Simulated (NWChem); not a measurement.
**Run report: GaF₄ (charge −1), geometry relaxation (part 1 of 2)**

The run: geometry relaxation of GaF₄, charge −1. Method and program: HF/jorge-DZP, RHF (NWChem 7.3.0).

The geometry comes from this level: GFN2-xTB.

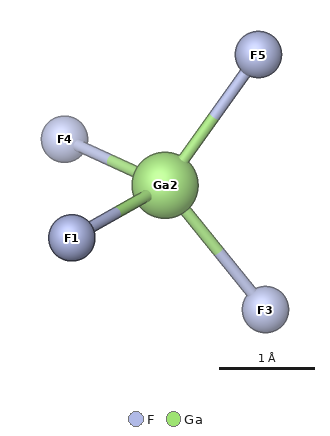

Figure 1. The input geometry (ball-and-stick view, seen at a tilt; atoms are numbered from 1 in the order of the input). Sticks mark near contacts. Bond lengths as drawn: F–Ga 1.76 Å.

The input:
```
start f4ga
title "F4Ga hf"
memory 2200 mb
charge -1

geometry
  load format xyz f4ga.xyz
end

basis spherical bse
  F library jorge-DZP
  Ga library jorge-DZP
end

scf
  nopen 0
  rhf
  thresh 1e-08
  print low
end

driver
  maxiter 50
  trust 0.2
end

task scf optimize
```

File f4ga.xyz:
```
5
F4Ga hf
F     -0.602300     0.055290     1.657660
Ga    -0.000050    -0.000060     0.000080
F      1.382390    -1.093380    -0.088780
F     -1.280200    -0.578350    -1.068210
F      0.500160     1.616510    -0.500750
```

Machine: 1 thread of INTEL XEON PLATINUM @ 2.10GHz (Emerald Rapids), 24 GiB of memory available, shared host.

Launched with:
```bash
nwchem f4ga.nw > f4ga.out
```

The program's output:
```
Northwest Computational Chemistry Package (NWChem) 7.3.0
             --------------------------------------------------------

           Job information
           ---------------

    nwchem branch   = 7.3.0
    use scalapack   = T
    input           = f4ga.nw
    prefix          = f4ga.
    data base       = ./f4ga.db
    status          = startup
    nproc           =        1

           Memory information
           ------------------

    heap     =     72089598 doubles =      550.0 Mbytes
    stack    =     72089595 doubles =      550.0 Mbytes
    global   =    144179200 doubles =     1100.0 Mbytes (distinct from heap & stack)
    total    =    288358393 doubles =     2200.0 Mbytes
    verify   = yes
    hardfail = no

           Directory information
           ---------------------

  0 permanent = .
  0 scratch   = .

                                NWChem Input Module
                                -------------------

                                      F4Ga hf
                                      -------

 Scaling coordinates for geometry "geometry" by  1.889725989
 (inverse scale =  0.529177249)

 C1  symmetry detected

          ------
          auto-z
          ------
  Looking for out-of-plane bends
  no constraints, skipping    0.0000000000000000
  no constraints, skipping    0.0000000000000000

                             Geometry "geometry" -> ""
                             -------------------------

 Output coordinates in angstroms (scale by  1.889725989 to convert to a.u.)

  No.       Tag          Charge          X              Y              Z
 ---- ---------------- ---------- -------------- -------------- --------------
    1 F                    9.0000     1.04196525    -0.97769790     1.03535952
    2 Ga                  31.0000     0.00005169    -0.00005546    -0.00000106
    3 F                    9.0000     0.99325381     1.04732953    -1.01534302
    4 F                    9.0000    -0.97281154    -1.06181454    -1.02012441
    5 F                    9.0000    -1.06258558     0.99237393     1.00011155

      Atomic Mass
      -----------

      F                 18.998400
      Ga                68.925700

 Effective nuclear repulsion energy (a.u.)     423.9001034067

            Nuclear Dipole moment (a.u.)
            ----------------------------
        X                 Y               Z
 ---------------- ---------------- ----------------
     0.0000000000     0.0000000000     0.0000000000

                                Z-matrix (autoz)
                                --------

 Units are Angstrom for bonds and degrees for angles

      Type          Name      I     J     K     L     M      Value
      ----------- --------  ----- ----- ----- ----- ----- ----------
    1 Stretch                  1     2                       1.76447
    2 Stretch                  2     3                       1.76476
    3 Stretch                  2     4                       1.76478
    4 Stretch                  2     5                       1.76475
    5 Bend                     1     2     3               109.51862
    6 Bend                     1     2     4               109.35123
    7 Bend                     1     2     5               109.54918
    8 Bend                     3     2     4               109.55725
    9 Bend                     3     2     5               109.34041
   10 Bend                     4     2     5               109.51079

            XYZ format geometry
            -------------------
     5
 geometry
 F                     1.04196525    -0.97769790     1.03535952
 Ga                    0.00005169    -0.00005546    -0.00000106
 F                     0.99325381     1.04732953    -1.01534302
 F                    -0.97281154    -1.06181454    -1.02012441
 F                    -1.06258558     0.99237393     1.00011155

 ==============================================================================
                                internuclear distances
 ------------------------------------------------------------------------------
       center one      |      center two      | atomic units |  angstroms
 ------------------------------------------------------------------------------
    2 Ga               |   1 F                |     3.33436  |     1.76447
    3 F                |   2 Ga               |     3.33492  |     1.76476
    4 F                |   2 Ga               |     3.33495  |     1.76478
    5 F                |   2 Ga               |     3.33489  |     1.76475
 ------------------------------------------------------------------------------
                         number of included internuclear distances:          4
 ==============================================================================

 ==============================================================================
                                 internuclear angles
 ------------------------------------------------------------------------------
        center 1       |       center 2       |       center 3       |  degrees
 ------------------------------------------------------------------------------
    1 F                |   2 Ga               |   3 F                |   109.52
    1 F                |   2 Ga               |   4 F                |   109.35
    1 F                |   2 Ga               |   5 F                |   109.55
    3 F                |   2 Ga               |   4 F                |   109.56
    3 F                |   2 Ga               |   5 F                |   109.34
    4 F                |   2 Ga               |   5 F                |   109.51
 ------------------------------------------------------------------------------
                            number of included internuclear angles:          6
 ==============================================================================

                      Basis "ao basis" -> "" (spherical)
                      -----
  [basis functions not shown]

 Summary of "ao basis" -> "" (spherical)
 ------------------------------------------------------------------------------
       Tag                 Description            Shells   Functions and Types
 ---------------- ------------------------------  ------  ---------------------
 F                         jorge-DZP                 7       15   4s2p1d
 Ga                        jorge-DZP                17       43   8s6p2d1f

                           NWChem Geometry Optimization
                           ----------------------------

                                      F4Ga hf

  no constraints, skipping    0.0000000000000000
 maximum gradient threshold         (gmax) =   0.000450
 rms gradient threshold             (grms) =   0.000300
 maximum cartesian step threshold   (xmax) =   0.001800
 rms cartesian step threshold       (xrms) =   0.001200
 fixed trust radius                (trust) =   0.200000
 maximum step size to saddle      (sadstp) =   0.100000
 energy precision                  (eprec) =   1.0D-07
 maximum number of steps          (nptopt) =   50
 initial hessian option           (inhess) =    0
 line search option               (linopt) =    1
 hessian update option            (modupd) =    1
 saddle point option              (modsad) =    0
 initial eigen-mode to follow     (moddir) =    0
 initial variable to follow       (vardir) =    0
 follow first negative mode     (firstneg) =    T
 apply conjugacy                    (opcg) =    F
 source of zmatrix                         =   autoz

          -------------------
          Energy Minimization
          -------------------

 Names of Z-matrix variables
    1              2              3              4              5
    6              7              8              9             10

 Variables with the same non-blank name are constrained to be equal

 Using diagonal initial Hessian
 Scaling for Hessian diagonals: bonds = 1.00  angles = 0.25  torsions = 0.10

          --------
          Step   0
          --------

                         Geometry "geometry" -> "geometry"
                         ---------------------------------

 Output coordinates in angstroms (scale by  1.889725989 to convert to a.u.)

  No.       Tag          Charge          X              Y              Z
 ---- ---------------- ---------- -------------- -------------- --------------
    1 F                    9.0000     1.04196525    -0.97769790     1.03535952
    2 Ga                  31.0000     0.00005169    -0.00005546    -0.00000106
    3 F                    9.0000     0.99325381     1.04732953    -1.01534302
    4 F                    9.0000    -0.97281154    -1.06181454    -1.02012441
    5 F                    9.0000    -1.06258558     0.99237393     1.00011155

      Atomic Mass
      -----------

      F                 18.998400
      Ga                68.925700

 Effective nuclear repulsion energy (a.u.)     423.9001034067

            Nuclear Dipole moment (a.u.)
            ----------------------------
        X                 Y               Z
 ---------------- ---------------- ----------------
     0.0000000000     0.0000000000     0.0000000000

                                 NWChem SCF Module
                                 -----------------

                                      F4Ga hf

  ao basis        = "ao basis"
  functions       =   103
  atoms           =     5
  closed shells   =    34
  open shells     =     0
  charge          =  -1.00
  wavefunction    = RHF
  input vectors   = atomic
  output vectors  = ./f4ga.movecs
  use symmetry    = F
  symmetry adapt  = F

 Forming initial guess at       0.1s

 Starting SCF solution at       0.6s

       Final RHF  results
       ------------------

         Total SCF energy =  -2321.312813647532
      One-electron energy =  -4105.103298594082
      Two-electron energy =   1359.890381539839
 Nuclear repulsion energy =    423.900103406711

        Time for solution =     19.3s

                              NWChem Gradients Module
                              -----------------------

                         RHF ENERGY GRADIENTS

    atom               coordinates                        gradient
                 x          y          z           x          y          z
   1 F       1.969029  -1.847581   1.956546   -0.000938   0.000788  -0.000948
   2 Ga      0.000098  -0.000105  -0.000002    0.000087  -0.000076   0.000076
   3 F       1.876978   1.979166  -1.918720   -0.000822  -0.000759   0.000862
   4 F      -1.838347  -2.006539  -1.927756    0.000794   0.000772   0.000861
   5 F      -2.007996   1.875315   1.889937    0.000880  -0.000726  -0.000850

  no constraints, skipping    0.0000000000000000

@ ---- ---------------- -------- -------- -------- -------- -------- --------
@    0   -2321.31281365  0.0D+00  0.00155  0.00092  0.00000  0.00000     22.7

                                Z-matrix (autoz)
                                --------

 Units are Angstrom for bonds and degrees for angles

      Type          Name      I     J     K     L     M      Value     Gradient
      ----------- --------  ----- ----- ----- ----- ----- ---------- ----------
    1 Stretch                  1     2                       1.76447   -0.00155
    2 Stretch                  2     3                       1.76476   -0.00141
    3 Stretch                  2     4                       1.76478   -0.00140
    4 Stretch                  2     5                       1.76475   -0.00142
    5 Bend                     1     2     3               109.51862    0.00004
    6 Bend                     1     2     4               109.35123   -0.00010
    7 Bend                     1     2     5               109.54918    0.00006
    8 Bend                     3     2     4               109.55725    0.00008
    9 Bend                     3     2     5               109.34041   -0.00011
   10 Bend                     4     2     5               109.51079    0.00003

  no constraints, skipping    0.0000000000000000
  no constraints, skipping    0.0000000000000000
  no constraints, skipping    0.0000000000000000
  no constraints, skipping    0.0000000000000000
                                 NWChem SCF Module
                                 -----------------

                                      F4Ga hf

  ao basis        = "ao basis"
  functions       =   103
  atoms           =     5
  closed shells   =    34
  open shells     =     0
  charge          =  -1.00
  wavefunction    = RHF
  input vectors   = ./f4ga.movecs
  output vectors  = ./f4ga.movecs
  use symmetry    = F
  symmetry adapt  = F

 Forming initial guess at      22.7s

 Starting SCF solution at      22.7s

       Final RHF  results
       ------------------

         Total SCF energy =  -2321.312826852965
      One-electron energy =  -4104.183360997015
      Two-electron energy =   1359.418889280772
 Nuclear repulsion energy =    423.451644863278

        Time for solution =     11.7s

 Line search:
     step= 1.00 grad=-2.1D-05 hess= 7.7D-06 energy=  -2321.312827 mode=downhill
 new step= 1.36                   predicted energy=  -2321.312828
  no constraints, skipping    0.0000000000000000
  no constraints, skipping    0.0000000000000000
  no constraints, skipping    0.0000000000000000
  no constraints, skipping    0.0000000000000000

          --------
          Step   1
          --------

                         Geometry "geometry" -> "geometry"
                         ---------------------------------

 Output coordinates in angstroms (scale by  1.889725989 to convert to a.u.)
```

Cost: the NWChem run behind this (5 atoms in its input) took 71 s (wall time) on one thread of Intel Xeon Platinum 8581C (Emerald Rapids). The machine was shared, so the time is rough.
